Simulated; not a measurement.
# Sc3Al: what a guessed cell relaxes into, part 2 of 4

Aim: relax a trial structure of Sc3Al and see where it ends, then test the end with a random kick.

DFT PBE, scalar-relativistic, plane waves, PAW. The steps go on from the part before.

**4. Spin check on a coarse mesh**

input.yaml reads:

```yaml
crystal:
  lattice:
    - [3.2073174036, 0.0, 0.0]
    - [0.0, 3.2073174036, 0.0]
    - [0.0, 0.0, 8.6348207139]
  atoms:
    - { symbol: Sc, position: [0.5, 0.5, 0.7236326135], spin: 1.0 }
    - { symbol: Sc, position: [0.5, 0.5, 0.2763673865], spin: 1.0 }
    - { symbol: Sc, position: [0.0, 0.0, 0.0], spin: 1.0 }
    - { symbol: Al, position: [0.0, 0.0, 0.5] }
basis:
  ecutwfc: 420
kpoints:
  mp_grid: { grid: [6, 6, 2] }
hamiltonian:
  xc: pbe
scf:
  occupations: { method: gaussian, width: 0.1 }
  lower_state_search: "off"
output:
  forces: true
  stress: true
  eigenvalues: true
  populations: true
magnetization:
  spin_polarized: true
```

Run with:

```bash
$ dft run input.yaml --threads 1 --pin off --max-ram 2560MiB --backend cpu --events-out ev --progress --plain --runs-dir out
```

Log, shortened:

```text
[...]
SCF converged after 18 iterations
Magnetization: 0.0000 μB (18.0000 up, 18.0000 down)
Absolute magnetization: 0.0000 μB (∫|ρ↑−ρ↓|, with the PAW one-centre terms)
Spin contamination: 0.0000 ħ² per cell (⟨S²⟩ above its minimum at these occupations)
[...]
        0.000000       0.095330       0.000000
        0.000000       0.000000      -0.323320
  P = ⅓ Tr σ = -0.0442 GPa (-0.442 kbar)
--- Band table (eV; the first three rows and the last of 40) ---
[... band rows left out ...]
[...]
--- Löwdin populations: 4 sites ---
  site symbol       q [e]    m [muB]
     0     Sc     10.6326     0.0000
     1     Sc     10.6326     0.0000
     2     Sc     10.7793     0.0000
     3     Al      3.6606     0.0000
  spilling = 0.008190 (of n_electrons = 36.000000)
```

It took 9.5 s on 1 thread of Intel Xeon Platinum 8259CL at 2.50GHz (Skylake/Cascade Lake), shared host; peak memory 0.44 GiB.

By site:

| atom | Löwdin electrons |
| --- | --- |
| Sc1 | 10.63 |
| Sc2 | 10.63 |
| Sc3 | 10.78 |
| Al4 | 3.66 |

The Löwdin counts miss 0.29 of the 36 electrons, which the atomic orbitals do not span, so they are no charges.

The same cell is solved with trial moments on Sc. The largest site moment that stays is 0.00 μB and the cell's total 0.00 μB. The workflow keeps spin only above 0.25 μB on a site, so the next run goes without spin.

**5. Relaxation on the finer mesh**

The end of the coarse run is made exact in the group found at a tolerance of 0.06 Å and reduced to its primitive cell.

input.yaml reads:

```yaml
crystal:
  lattice:
    - [3.2073174036, 0.0, 0.0]
    - [0.0, 3.2073174036, 0.0]
    - [0.0, 0.0, 8.6348207139]
  atoms:
    - { symbol: Sc, position: [0.5, 0.5, 0.7236326135] }
    - { symbol: Sc, position: [0.5, 0.5, 0.2763673865] }
    - { symbol: Sc, position: [0.0, 0.0, 0.0] }
    - { symbol: Al, position: [0.0, 0.0, 0.5] }
basis:
  ecutwfc: 420
kpoints:
  mp_grid: { grid: [14, 14, 6] }
hamiltonian:
  xc: pbe
scf:
  occupations: { method: gaussian, width: 0.1 }
output:
  forces: true
  stress: true
  eigenvalues: true
relax:
  adjacent_minimum: "off"
  f_tol: 0.01
  max_steps: 80
  cell: { stress_tol: 0.05 }
```

Run with:

```bash
$ dft run input.yaml --threads 1 --pin off --max-ram 2560MiB --backend cpu --events-out ev --progress --plain --runs-dir out
```

Log:

```text
Warning: RAYON_NUM_THREADS=1 ignored (pool sized by the plan → 1); use --threads N
[... 9 set-up lines as earlier in the session ...]
Crystal: 4 atoms, lattice volume = 88.825 Å³
Basis set: ecut = 420 eV, 1741 PW (Γ), exchange–correlation on 48×48×120 points (8 copies of the dense FFT grid, shifted against one another)
Bands: 22, of which v1, the nominal top of the filled ones, is band 18 counted from 1 (17 counted from 0)
[... 1 set-up line as earlier in the session ...]
Space group: P4/mmm (ITA 123), of the structure as read, at distance tolerance 4.5e-5 Å
k-points: 144 of 1176
[... 8 set-up lines as earlier in the session ...]
SCF iter   1: F=—  HF=-6945.846734 eV  |F-HF|=—  |Δ(HF+E_count)|=         —  Δρ=6.87e-3  dr2=2.15e-1  ethr=1.77e-3  ⟨swp⟩=4.5  Hψ=13778  notcnv=0
preconditioner: auto → Kerker (q_TF=auto, 2.347 Å⁻¹)  [metal: Δε(μ)=0.011 eV  Ē_g=2.850 eV  σ=0.100 eV  W_gap=0.06  n_scr=18 (ndim 8)  ℏωp=13.6 eV  f_vac=0.000  D(μ)=4.47/eV (n_scr^D=48)]
SCF iter   2: F=—  HF=-6945.834676 eV  |F-HF|=—  |Δ(HF+E_count)|=   1.21e-2  Δρ=2.61e-3  dr2=3.47e-2  ethr=5.98e-4  ⟨swp⟩=1.0  Hψ=4322  notcnv=0
SCF iter   3: F=—  HF=-6945.832410 eV  |F-HF|=—  |Δ(HF+E_count)|=   2.27e-3  Δρ=5.40e-4  dr2=5.57e-4  ethr=9.64e-5  ⟨swp⟩=1.7  Hψ=3317  notcnv=0
SCF iter   4: F=—  HF=-6945.832351 eV  |F-HF|=—  |Δ(HF+E_count)|=   5.87e-5  Δρ=1.25e-4  dr2=1.91e-5  ethr=1.55e-6  ⟨swp⟩=1.8  Hψ=3438  notcnv=0
SCF iter   5: F=—  HF=-6945.832372 eV  |F-HF|=—  |Δ(HF+E_count)|=   2.09e-5  Δρ=2.32e-5  dr2=5.83e-7  ethr=5.31e-8  ⟨swp⟩=2.0  Hψ=3782  notcnv=0
SCF iter   6: F=-6945.832372 eV  HF=-6945.832372 eV  |F-HF|=1.06e-8  |Δ(HF+E_count)|=   4.67e-8  Δρ=6.38e-6  dr2=2.90e-8  ethr=2.78e-10  ⟨swp⟩=5.5  Hψ=12139  notcnv=0
SCF 1 converged in 6 iterations: F = -6945.832372 eV  dr2 = 2.90e-8
relax step   1: F+E_penalty+E_count = -6945.83237237 eV  Δ(F+E_penalty+E_count) = +0.000e0 eV  max|allowed force component| = 2.587e-2 eV/Å  Δτ_max = 0.0000 Å  P = -0.064 GPa  Ω = 88.825 Å³  (6 SCF iters, dr2 threshold 1.00e-7 eV, accepted)
Crystal: 4 atoms, lattice volume = 88.756 Å³
[... 2 set-up lines as earlier in the session ...]
iter 1 solved again at ethr=1.89e-5 eV; its pass at ethr=3.10e-3 eV (dr2=6.82e-3 eV) is discarded
SCF iter   1: F=—  HF=-6945.834360 eV  |F-HF|=—  |Δ(HF+E_count)|=         —  Δρ=9.19e-4  dr2=6.86e-3  ethr=1.89e-5  ⟨swp⟩=1.0  Hψ=18028  notcnv=0
preconditioner: auto → Kerker (q_TF=auto, 2.347 Å⁻¹)  [metal: Δε(μ)=0.006 eV  Ē_g=2.862 eV  σ=0.100 eV  W_gap=0.04  n_scr=18 (ndim 8)  ℏωp=13.7 eV  f_vac=0.000  D(μ)=4.80/eV (n_scr^D=56)]
SCF iter   2: F=—  HF=-6945.834023 eV  |F-HF|=—  |Δ(HF+E_count)|=   3.37e-4  Δρ=4.21e-4  dr2=1.65e-3  ethr=1.89e-5  ⟨swp⟩=1.0  Hψ=3168  notcnv=0
SCF iter   3: F=—  HF=-6945.833895 eV  |F-HF|=—  |Δ(HF+E_count)|=   1.28e-4  Δρ=9.65e-5  dr2=3.76e-5  ethr=4.59e-6  ⟨swp⟩=1.4  Hψ=3266  notcnv=0
SCF iter   4: F=—  HF=-6945.833905 eV  |F-HF|=—  |Δ(HF+E_count)|=   1.01e-5  Δρ=1.92e-5  dr2=5.86e-7  ethr=1.04e-7  ⟨swp⟩=2.0  Hψ=3855  notcnv=0
iter 5 did not close the SCF: its close was put off for the readings that it lacked (scf_convergence_deferred on its scf_iter line)
SCF iter   5: F=-6945.833905 eV  HF=-6945.833905 eV  |F-HF|=1.19e-8  |Δ(HF+E_count)|=   8.56e-8  Δρ=5.07e-6  dr2=2.57e-8  ethr=1.63e-9  ⟨swp⟩=2.0  Hψ=4070  notcnv=0
SCF iter   6: F=-6945.833905 eV  HF=-6945.833905 eV  |F-HF|=1.44e-9  |Δ(HF+E_count)|=   3.15e-9  Δρ=1.40e-6  dr2=2.31e-9  ethr=7.13e-11  ⟨swp⟩=1.2  Hψ=9741  notcnv=0
SCF 2 converged in 6 iterations: F = -6945.833905 eV  dr2 = 2.31e-9
relax step   2: F+E_penalty+E_count = -6945.83390519 eV  Δ(F+E_penalty+E_count) = -1.533e-3 eV  max|allowed force component| = 1.563e-2 eV/Å  Δτ_max = 0.0083 Å  P = +0.030 GPa  Ω = 88.756 Å³  energy of the carried Pulay correction = +1.364e-5 eV  (6 SCF iters, dr2 threshold 4.00e-7 eV, accepted)
Crystal: 4 atoms, lattice volume = 88.274 Å³
iter 1 solved again at ethr=5.02e-5 eV; its pass at ethr=3.10e-3 eV (dr2=1.81e-2 eV) is discarded
SCF iter   1: F=—  HF=-6945.835459 eV  |F-HF|=—  |Δ(HF+E_count)|=         —  Δρ=1.84e-3  dr2=1.85e-2  ethr=5.02e-5  ⟨swp⟩=1.0  Hψ=18473  notcnv=0
preconditioner: auto → Kerker (q_TF=auto, 2.349 Å⁻¹)  [metal: Δε(μ)=0.001 eV  Ē_g=2.867 eV  σ=0.100 eV  W_gap=0.01  n_scr=18 (ndim 8)  ℏωp=13.7 eV  f_vac=0.000  D(μ)=4.65/eV (n_scr^D=48)]
SCF iter   2: F=—  HF=-6945.834575 eV  |F-HF|=—  |Δ(HF+E_count)|=   8.84e-4  Δρ=8.66e-4  dr2=3.98e-3  ethr=5.02e-5  ⟨swp⟩=1.0  Hψ=3169  notcnv=0
SCF iter   3: F=—  HF=-6945.834312 eV  |F-HF|=—  |Δ(HF+E_count)|=   2.62e-4  Δρ=2.04e-4  dr2=8.34e-5  ethr=1.10e-5  ⟨swp⟩=1.4  Hψ=3255  notcnv=0
SCF iter   4: F=—  HF=-6945.834337 eV  |F-HF|=—  |Δ(HF+E_count)|=   2.46e-5  Δρ=3.87e-5  dr2=2.19e-6  ethr=2.32e-7  ⟨swp⟩=1.9  Hψ=3729  notcnv=0
iter 5 did not close the SCF: its close was put off for the readings that it lacked (scf_convergence_deferred on its scf_iter line)
SCF iter   5: F=-6945.834337 eV  HF=-6945.834337 eV  |F-HF|=6.44e-8  |Δ(HF+E_count)|=   1.77e-7  Δρ=9.09e-6  dr2=9.37e-8  ethr=6.08e-9  ⟨swp⟩=2.0  Hψ=4032  notcnv=0
SCF iter   6: F=-6945.834337 eV  HF=-6945.834337 eV  |F-HF|=3.46e-9  |Δ(HF+E_count)|=   1.97e-8  Δρ=2.28e-6  dr2=5.13e-9  ethr=2.60e-10  ⟨swp⟩=2.2  Hψ=11774  notcnv=0
the search or the solves at the SCF's close seem to have found levels that the self-consistency loop had missed (the run counts 1). By its estimate they hold under 1e-12 electrons; where the run keeps them, the occupations were computed again with them
SCF 3 converged in 6 iterations: F = -6945.834337 eV  dr2 = 5.13e-9
relax step   3: F+E_penalty+E_count = -6945.83433689 eV  Δ(F+E_penalty+E_count) = -4.317e-4 eV  max|allowed force component| = 2.803e-2 eV/Å  Δτ_max = 0.0106 Å  P = +0.350 GPa  Ω = 88.274 Å³  energy of the carried Pulay correction = +1.088e-4 eV  (6 SCF iters, dr2 threshold 9.76e-8 eV, accepted)
Crystal: 4 atoms, lattice volume = 88.995 Å³
iter 1 solved again at ethr=2.27e-5 eV; its pass at ethr=3.10e-3 eV (dr2=8.17e-3 eV) is discarded
SCF iter   1: F=—  HF=-6945.835391 eV  |F-HF|=—  |Δ(HF+E_count)|=         —  Δρ=9.72e-4  dr2=8.11e-3  ethr=2.27e-5  ⟨swp⟩=1.0  Hψ=15989  notcnv=0
preconditioner: auto → Kerker (q_TF=auto, 2.346 Å⁻¹)  [metal: Δε(μ)=0.001 eV  Ē_g=2.871 eV  σ=0.100 eV  W_gap=0.00  n_scr=18 (ndim 8)  ℏωp=13.6 eV  f_vac=0.000  D(μ)=4.80/eV (n_scr^D=56)]
SCF iter   2: F=—  HF=-6945.834987 eV  |F-HF|=—  |Δ(HF+E_count)|=   4.04e-4  Δρ=4.12e-4  dr2=1.94e-3  ethr=2.25e-5  ⟨swp⟩=1.0  Hψ=3168  notcnv=0
SCF iter   3: F=—  HF=-6945.834840 eV  |F-HF|=—  |Δ(HF+E_count)|=   1.47e-4  Δρ=9.20e-5  dr2=3.69e-5  ethr=5.38e-6  ⟨swp⟩=1.4  Hψ=3276  notcnv=0
SCF iter   4: F=—  HF=-6945.834857 eV  |F-HF|=—  |Δ(HF+E_count)|=   1.66e-5  Δρ=1.86e-5  dr2=5.15e-7  ethr=1.03e-7  ⟨swp⟩=2.0  Hψ=3998  notcnv=0
iter 5 did not close the SCF: its close was put off for the readings that it lacked (scf_convergence_deferred on its scf_iter line)
SCF iter   5: F=-6945.834856 eV  HF=-6945.834856 eV  |F-HF|=1.18e-8  |Δ(HF+E_count)|=   1.34e-7  Δρ=4.93e-6  dr2=2.29e-8  ethr=1.43e-9  ⟨swp⟩=2.0  Hψ=4097  notcnv=0
SCF iter   6: F=-6945.834856 eV  HF=-6945.834856 eV  |F-HF|=2.08e-9  |Δ(HF+E_count)|=   5.96e-9  Δρ=1.41e-6  dr2=3.01e-9  ethr=6.35e-11  ⟨swp⟩=1.2  Hψ=10112  notcnv=0
the search or the solves at the SCF's close seem to have found levels that the self-consistency loop had missed (the run counts 2). By its estimate they hold under 1e-12 electrons; where the run keeps them, the occupations were computed again with them
SCF 4 converged in 6 iterations: F = -6945.834856 eV  dr2 = 3.01e-9
relax step   4: F+E_penalty+E_count = -6945.83485646 eV  Δ(F+E_penalty+E_count) = -5.196e-4 eV  max|allowed force component| = 7.610e-4 eV/Å  Δτ_max = 0.0081 Å  P = -0.141 GPa  Ω = 88.995 Å³  energy of the carried Pulay correction = -3.342e-5 eV  (6 SCF iters, dr2 threshold 3.65e-7 eV, accepted)
Crystal: 4 atoms, lattice volume = 88.795 Å³
iter 1 solved again at ethr=1.75e-7 eV; its pass at ethr=3.10e-3 eV (dr2=6.31e-5 eV) is discarded
SCF iter   1: F=—  HF=-6945.835000 eV  |F-HF|=—  |Δ(HF+E_count)|=         —  Δρ=1.46e-4  dr2=6.09e-5  ethr=1.75e-7  ⟨swp⟩=2.0  Hψ=18147  notcnv=0
preconditioner: auto → Kerker (q_TF=auto, 2.347 Å⁻¹)  [metal: Δε(μ)=0.002 eV  Ē_g=2.866 eV  σ=0.100 eV  W_gap=0.01  n_scr=18 (ndim 8)  ℏωp=13.7 eV  f_vac=0.000  D(μ)=4.76/eV (n_scr^D=48)]
SCF iter   2: F=—  HF=-6945.835023 eV  |F-HF|=—  |Δ(HF+E_count)|=   2.33e-5  Δρ=9.19e-5  dr2=2.01e-5  ethr=1.69e-7  ⟨swp⟩=1.0  Hψ=3168  notcnv=0
SCF iter   3: F=—  HF=-6945.835021 eV  |F-HF|=—  |Δ(HF+E_count)|=   1.57e-6  Δρ=1.61e-5  dr2=4.56e-7  ethr=5.58e-8  ⟨swp⟩=1.8  Hψ=3441  notcnv=0
iter 4 did not close the SCF: its close was put off for the readings that it lacked (scf_convergence_deferred on its scf_iter line)
SCF iter   4: F=-6945.835021 eV  HF=-6945.835021 eV  |F-HF|=4.25e-9  |Δ(HF+E_count)|=   7.78e-8  Δρ=3.53e-6  dr2=1.13e-8  ethr=1.27e-9  ⟨swp⟩=2.0  Hψ=3638  notcnv=0
iter 5 did not close the SCF: its close was put off for the readings that it lacked (scf_convergence_deferred on its scf_iter line)
SCF iter   5: F=-6945.835021 eV  HF=-6945.835021 eV  |F-HF|=1.13e-10  |Δ(HF+E_count)|=  5.46e-11  Δρ=8.10e-7  dr2=5.56e-10  ethr=3.13e-11  ⟨swp⟩=2.7  Hψ=5197  notcnv=0
SCF iter   6: F=-6945.835021 eV  HF=-6945.835021 eV  |F-HF|=1.82e-11  |Δ(HF+E_count)|=  1.46e-11  Δρ=1.95e-7  dr2=4.22e-11  ethr=1.55e-12  ⟨swp⟩=1.0  Hψ=8922  notcnv=0
SCF 5 converged in 6 iterations: F = -6945.835021 eV  dr2 = 4.22e-11
relax step   5: F+E_penalty+E_count = -6945.83502119 eV  Δ(F+E_penalty+E_count) = -1.647e-4 eV  max|allowed force component| = 1.748e-4 eV/Å  Δτ_max = 0.0008 Å  P = -0.002 GPa  Ω = 88.795 Å³  energy of the carried Pulay correction = +5.914e-6 eV  (6 SCF iters, dr2 threshold 6.47e-8 eV, accepted)
Initial wavefunctions: pseudopotential atomic-orbital guess (no wavefunctions were taken with the density)
iter 1 solved again at ethr=2.52e-7 eV; its pass at ethr=3.10e-3 eV (dr2=9.09e-5 eV) is discarded
SCF iter   1: F=—  HF=-6945.834998 eV  |F-HF|=—  |Δ(HF+E_count)|=         —  Δρ=2.34e-5  dr2=5.72e-8  ethr=2.52e-7  ⟨swp⟩=2.9  Hψ=21432  notcnv=0
eigensolver tolerance schedule: the retry pair's looser diagonalisation over-reported the residual by 1588.13 of it (diagonalisation noise at 0.15 of the residual, at the tolerance the schedule requests for it); recorded, not acted on — ethr = c·dr2/N_el stays at c = 1.0e-1
preconditioner: auto → Kerker (q_TF=auto, 2.347 Å⁻¹)  [metal: Δε(μ)=0.002 eV  Ē_g=2.867 eV  σ=0.100 eV  W_gap=0.01  n_scr=18 (ndim 8)  ℏωp=13.7 eV  f_vac=0.000  D(μ)=4.77/eV (n_scr^D=48)]
SCF iter   2: F=—  HF=-6945.835024 eV  |F-HF|=—  |Δ(HF+E_count)|=   2.57e-5  Δρ=1.19e-5  dr2=1.41e-8  ethr=1.59e-10  ⟨swp⟩=2.8  Hψ=5923  notcnv=0
SCF iter   3: F=—  HF=-6945.835024 eV  |F-HF|=—  |Δ(HF+E_count)|=   6.77e-8  Δρ=1.29e-6  dr2=4.31e-10  ethr=3.91e-11  ⟨swp⟩=2.1  Hψ=5598  notcnv=0
SCF iter   4: F=—  HF=-6945.835024 eV  |F-HF|=—  |Δ(HF+E_count)|=  6.89e-10  Δρ=3.17e-7  dr2=4.43e-11  ethr=1.20e-12  ⟨swp⟩=2.7  Hψ=5224  notcnv=0
iter 5 did not close the SCF: its close was put off for the readings that it lacked (scf_convergence_deferred on its scf_iter line)
SCF iter   5: F=-6945.835024 eV  HF=-6945.835024 eV  |F-HF|=2.73e-12  |Δ(HF+E_count)|=  2.64e-11  Δρ=4.20e-8  dr2=1.84e-12  ethr=1.00e-12  ⟨swp⟩=1.0  Hψ=3168  notcnv=0
iter 6 did not close the SCF: its close was put off for the readings that it lacked (scf_convergence_deferred on its scf_iter line)
SCF iter   6: F=-6945.835024 eV  HF=-6945.835024 eV  |F-HF|=2.73e-12  |Δ(HF+E_count)|=  9.09e-13  Δρ=1.10e-8  dr2=2.43e-13  ethr=1.00e-12  ⟨swp⟩=1.0  Hψ=3168  notcnv=0
iter 7 did not close the SCF: its close was put off for the readings that it lacked (scf_convergence_deferred on its scf_iter line)
SCF iter   7: F=-6945.835024 eV  HF=-6945.835024 eV  |F-HF|=0.00e0  |Δ(HF+E_count)|=  1.82e-12  Δρ=3.87e-9  dr2=2.66e-14  ethr=1.00e-12  ⟨swp⟩=1.0  Hψ=3168  notcnv=0
iter 8 did not close the SCF: its close was put off for the readings that it lacked (scf_convergence_deferred on its scf_iter line)
SCF iter   8: F=-6945.835024 eV  HF=-6945.835024 eV  |F-HF|=9.09e-13  |Δ(HF+E_count)|=  9.09e-13  Δρ=7.85e-10  dr2=1.31e-15  ethr=1.00e-12  ⟨swp⟩=1.0  Hψ=3168  notcnv=0
SCF iter   9: F=-6945.835024 eV  HF=-6945.835024 eV  |F-HF|=9.09e-13  |Δ(HF+E_count)|=  2.73e-12  Δρ=2.15e-10  dr2=5.24e-17  ethr=1.00e-12  ⟨swp⟩=1.0  Hψ=6912  notcnv=0
SCF 6 converged in 9 iterations: F = -6945.835024 eV  dr2 = 5.24e-17
relax step   6: F+E_penalty+E_count = -6945.83502424 eV  Δ(F+E_penalty+E_count) = -3.057e-6 eV  max|allowed force component| = 1.718e-4 eV/Å  Δτ_max = 0.0000 Å  P = -0.002 GPa  Ω = 88.795 Å³  stress off target by 2.47e-3 GPa  SCF on the basis re-selected at this cell (its energy is not comparable with the rows above)  (9 SCF iters)
basis re-selected at this cell: Δ(F+E_penalty+E_count) = -3.057e-6 eV, ΔP = -0.000 GPa vs the last step (what re-selecting the basis moved, of the pressure what is left beyond the Pulay correction that the steps carried, after the strain that the cell walked since its last selection, with what the two solves' SCF thresholds leave and, on support functions, any second-order correction that the steps lacked; it is no measure of the basis error at this ecutwfc). This SCF's stress stands 2.47e-3 GPa from its target on what of the cell is left free (relax.cell.stress_tol is 5.00e-2 GPa) and its largest allowed force component is 1.72e-4 eV/Å (relax.f_tol is 1.00e-2 eV/Å): within both
SCF converged after 9 iterations
Free energy (F): -6945.835024 eV
Harris-Foulkes:  -6945.835024 eV  (|F-HF|=9.09e-13)
Internal energy: -6945.811198 eV  (E = F + TS)
E sigma→0 (E₀):  -6945.823111 eV
Entropy (-TS):   -0.023827 eV (-5.957 meV/atom)
Fermi energy:    9.167031 eV
--- Per-component energies (eV) ---
  E_band       = -495.719904
  E_kinetic    = 804.144232
  E_local      = -2730.895640  (includes V_loc(G=0)·N_el)
  E_nonlocal   = 259.736669
  E_hartree    = 969.439424
  E_xc         = -352.219505
  E_vxc        = -415.729166  (∫ρ·V_xc dr)
  E_paw        = -3333.890696  (= ΣΔE_a)
  E_vpaw       = -351.854877  (= ΣTr[D̂ρ^β])
  E_aug_tail   = 0.000030  (compensation charges beyond the density's cutoff)
  E_ewald      = -2562.125712
  E_smearing   = -0.023827  (= −TS)
  E_closure    = 0.000000  (closes the sum)
  Σ components = -6945.835024   (vs F -6945.835024, Δ=0.00e0)
--- Forces (eV/Å), atoms counted from 1 ---
  atom   1  Sc     0.00000000     0.00000000    -0.00017183
  atom   2  Sc    -0.00000000    -0.00000000     0.00017183
  atom   3  Sc    -0.00000000     0.00000000     0.00000000
  atom   4  Al    -0.00000000    -0.00000000     0.00000000
  max |Σ_I F_I| component: 1.73e-31 eV/Å
--- Stress (GPa, compression-positive) ---
       -0.001767       0.000000       0.000000
        0.000000      -0.001767       0.000000
        0.000000       0.000000      -0.002472
  P = ⅓ Tr σ = -0.0020 GPa (-0.020 kbar)
--- Band table (eV; the first three rows and the last of 144) ---
  k-point 0: bands = ["-40.2883", "-40.2799", "-40.1794", "-19.0048", "-18.9481", "-18.8129", "-18.8129", "-18.7924", "-18.7924", "-18.7272", "-18.6824", "-18.6824", "1.7491", "5.2511", "5.2822", "7.9925", "8.6978", "9.4217", "10.0955", "10.5076", "11.0717", "11.0717"]
  k-point 1: bands = ["-40.2880", "-40.2802", "-40.1794", "-19.0115", "-18.9392", "-18.8125", "-18.8125", "-18.7929", "-18.7929", "-18.7295", "-18.6823", "-18.6823", "1.7661", "4.7632", "5.8592", "7.9250", "8.7212", "9.3563", "10.1432", "10.4751", "10.9058", "10.9058"]
  k-point 2: bands = ["-40.2872", "-40.2810", "-40.1793", "-19.0216", "-18.9244", "-18.8117", "-18.8117", "-18.7939", "-18.7939", "-18.7342", "-18.6822", "-18.6822", "1.8018", "4.4184", "6.4496", "7.7186", "8.7805", "9.2284", "10.2234", "10.4312", "10.7997", "10.7997"]
  k-point 143: bands = ["-40.2368", "-40.2354", "-40.1422", "-19.0381", "-19.0381", "-19.0000", "-19.0000", "-18.8888", "-18.8665", "-18.8604", "-18.8604", "-18.7671", "6.3504", "7.3535", "7.3546", "7.3546", "8.0817", "9.1472", "9.1472", "9.6741", "9.6890", "9.6890"]
--- Relaxed structure (5 steps of the walk, 5 accepted, 1 SCFs on fresh bases) ---
  F+E_penalty+E_count = -6945.83502424 eV   max|allowed force component| = 1.718e-4 eV/Å   (the final SCF, on the basis selected at the relaxed cell)
  cell:  # Å, volume = 88.7953 Å³
    - [3.235155633024158, 1.488258900808995e-33, 7.51051584826865e-33]
    - [1.488258900808995e-33, 3.235155633024158, -1.5315222409487914e-33]
    - [2.1804055271940263e-32, -4.123202759757934e-33, 8.483983932188337]
  atoms:
    - { symbol: Sc, position: [0.5, 0.5, 0.7230492437091697] }
    - { symbol: Sc, position: [0.5, 0.5, 0.2769507562908306] }
    - { symbol: Sc, position: [-6.943929572863989e-34, -3.04931248396679e-36, -1.87320649764935e-36] }
    - { symbol: Al, position: [4.4830757576780854e-35, 1.0672593693883762e-34, 0.5] }
```

Run time: 94 s. Hardware: 1 thread of Intel Xeon Platinum 8259CL at 2.50GHz (Skylake/Cascade Lake), shared host; peak memory 0.58 GiB.

Relaxation path:

| step | energy from step 1 (eV/cell) | largest force component (eV/Å) | pressure (GPa) | volume (Å³) |
| --- | --- | --- | --- | --- |
| 1 | 0.0000 | 0.0259 | -0.06 | 88.83 |
| 2 | -0.0015 | 0.0156 | 0.03 | 88.76 |
| 3 | -0.0020 | 0.0280 | 0.35 | 88.27 |
| 4 | -0.0025 | 0.0008 | -0.14 | 89.00 |
| 5 | -0.0026 | 0.0002 | 0.00 | 88.80 |
| 6 | -0.0027 | 0.0002 | 0.00 | 88.80 |

Step 1 is the start. Step 6 repeats the geometry before it on a plane-wave basis chosen anew for that cell, so its energy need not be comparable with the rows above.

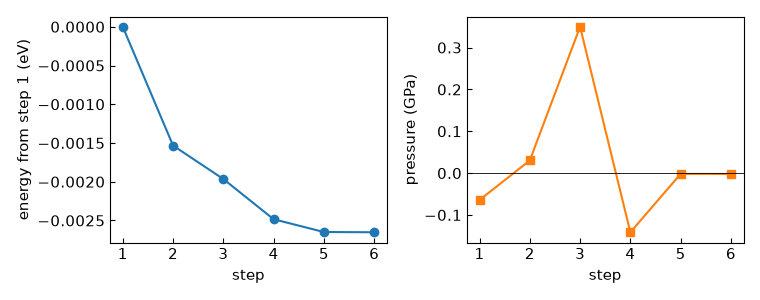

Energy and pressure along the relaxation.

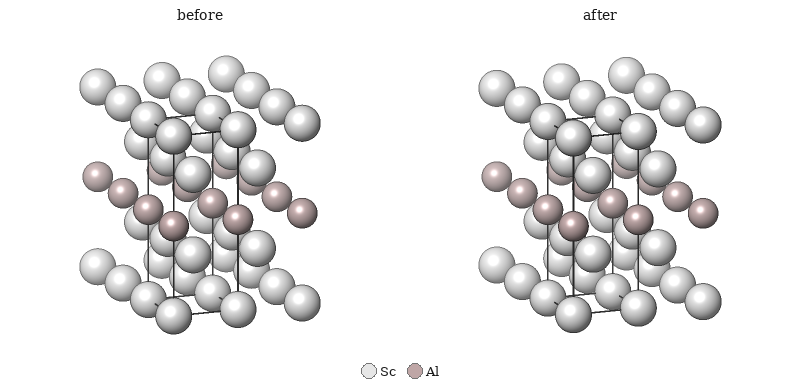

The structure before (left) and after (right) the relaxation, drawn at the same scale.

|  | before | after | change |
| --- | --- | --- | --- |
| a (Å) | 3.207 | 3.235 | +0.9 % |
| b (Å) | 3.207 | 3.235 | +0.9 % |
| c (Å) | 8.635 | 8.484 | -1.7 % |
| volume (Å³/atom) | 22.21 | 22.20 | 0.0 % |
| shortest distance (Å) | 2.979 | 2.969 | -0.3 % |
| space group (0.01 Å) | P4/mmm | P4/mmm | same |

The run keeps the 16 symmetry operations of the start, so it could not have lowered the symmetry.

[end of part 2 of 4]
